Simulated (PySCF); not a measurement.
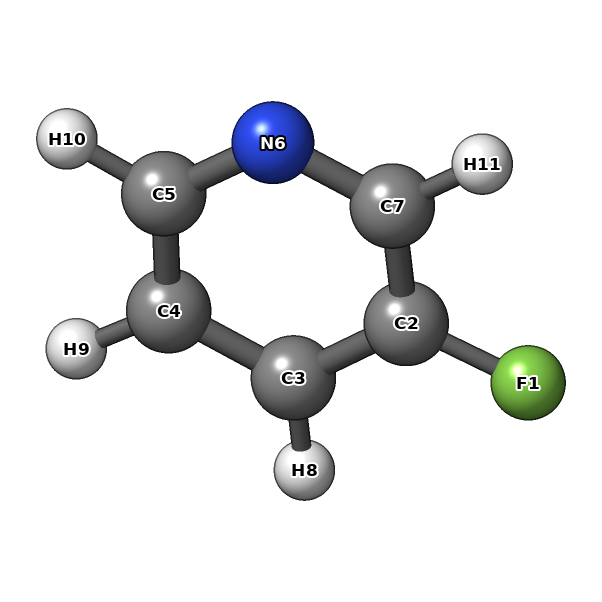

The thickness of each stick grows with its Mayer bond order. The computed structure is the end point of a PBE0-D3(BJ)/def2-SVP optimisation. No frequency run is at hand to confirm it as a minimum. Computed with PBE0/pcSseg-1 (PySCF 2.14.0).

List the Mayer bond orders of F1–C2, C2–C3, C2–C7, C3–C4, C3–H8, C4–C5, C4–H9, C5–N6, C5–H10, N6–C7, C7–H11.

| bond | Mayer order | length (Å) |
| --- | --- | --- |
| F1–C2 | 0.93 | 1.328 |
| C2–C3 | 1.41 | 1.387 |
| C2–C7 | 1.36 | 1.393 |
| C3–C4 | 1.41 | 1.392 |
| C3–H8 | 0.95 | 1.092 |
| C4–C5 | 1.40 | 1.395 |
| C4–H9 | 0.96 | 1.092 |
| C5–N6 | 1.47 | 1.331 |
| C5–H10 | 0.97 | 1.095 |
| N6–C7 | 1.47 | 1.327 |
| C7–H11 | 0.95 | 1.096 |

Timing: the PBE0/pcSseg-1 NMR shielding run behind this (11 atoms in its input) took 14 s (wall time) on one thread (processor not recorded).
